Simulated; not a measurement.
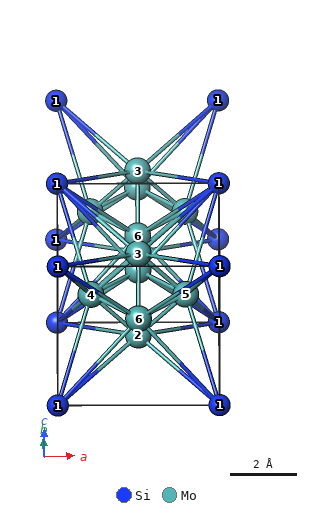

Starting structure of a crystal of SiMo₆ (a generated structure, set up in Pm-3m) (coarse preliminary run). The picture is a ball-and-stick view of the cell of the calculation, repeated 1 × 2 × 1 with one cell outlined, seen from a free direction.

All numbers below come from DFT PBE, scalar-relativistic, plane waves, PAW.

The input:
```yaml
crystal:
  lattice:
    - [4.9065277, 0.0, 0.0]
    - [0.0, 4.9065277, 0.0]
    - [0.0, 0.0, 4.9065277]
  atoms:
    - { symbol: Si, position: [0.0, 0.0, 0.0] }
    - { symbol: Mo, position: [0.5, 0.5, 0.207] }
    - { symbol: Mo, position: [0.5, 0.5, 0.793] }
    - { symbol: Mo, position: [0.207, 0.5, 0.5] }
    - { symbol: Mo, position: [0.793, 0.5, 0.5] }
    - { symbol: Mo, position: [0.5, 0.207, 0.5] }
    - { symbol: Mo, position: [0.5, 0.793, 0.5] }
basis:
  ecutwfc: 420
kpoints:
  mp_grid: { grid: [4, 4, 4] }
hamiltonian:
  xc: pbe
scf:
  occupations: { method: gaussian, width: 0.1 }
  lower_state_search: "off"
output:
  forces: true
  stress: true
  eigenvalues: true
relax:
  adjacent_minimum: "off"
  f_tol: 0.04
  max_steps: 70
  cell: { stress_tol: 0.4 }
```

Run as
```bash
dft run input.yaml --threads 1 --pin off --max-ram 2048MiB --backend cpu --events-out ev --progress --plain --runs-dir out
```

### Where does the relaxation end?

The largest moves relative to the cell, 0.041 Å, are those of Mo2, Mo3, Mo4, Mo5, Mo6 and Mo7. Mo3 goes along +c. Si stays in place. The drawn cell changes as follows: a = b = c 4.907 → 6.013 Å (+22.5 %); the volume changes by +84.0 %. Among the contacts that change: Si1–Mo2 3.615 → 4.419 Å, Mo2–Mo3 2.875 → 3.605 Å, Mo2–Mo4 2.033 → 2.549 Å, Mo2–Mo3 (another image) 2.031 → 2.408 Å. The space group stays Pm-3m (No. 221). Over 11 accepted moves (14 points after the start) the energy falls by 31.680 eV per cell of the calculation. Largest force component: 25 eV/Å at the start, 0.0021 eV/Å at the end. The pressure goes from 164.34 to −0.02 GPa. The line search rejected the trial step at point 11 of the run, counted from 0. The SCF was repeated twice at an unchanged geometry on a basis and grid sized afresh for the cell, which shifted the energy by 0.405 eV per cell of the calculation at most.

The structure at the end:

```xyz
7
Lattice="6.0125 0.0000 0.0000 0.0000 6.0125 0.0000 0.0000 0.0000 6.0125" Properties=species:S:1:pos:R:3 pbc="T T T"
Si    6.0125    6.0125    6.0125
Mo    3.0063    3.0063    1.2039
Mo    3.0063    3.0063    4.8086
Mo    1.2039    3.0063    3.0063
Mo    4.8086    3.0063    3.0063
Mo    3.0063    1.2039    3.0063
Mo    3.0063    4.8086    3.0063
```

The end point in the same view:

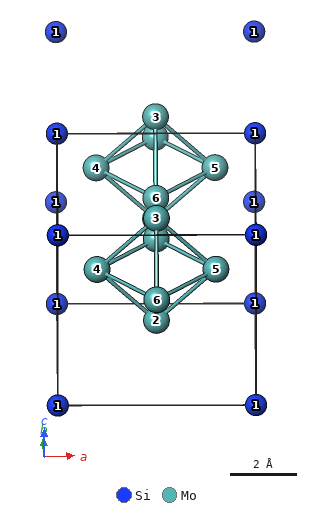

Timing: the PBE cell relaxation behind this (7 atoms in its input) needed 98 s (wall time) on one thread of Arm Neoverse V1, with a peak memory of 0.47 GiB. The host was shared with other jobs. The program was a development build.
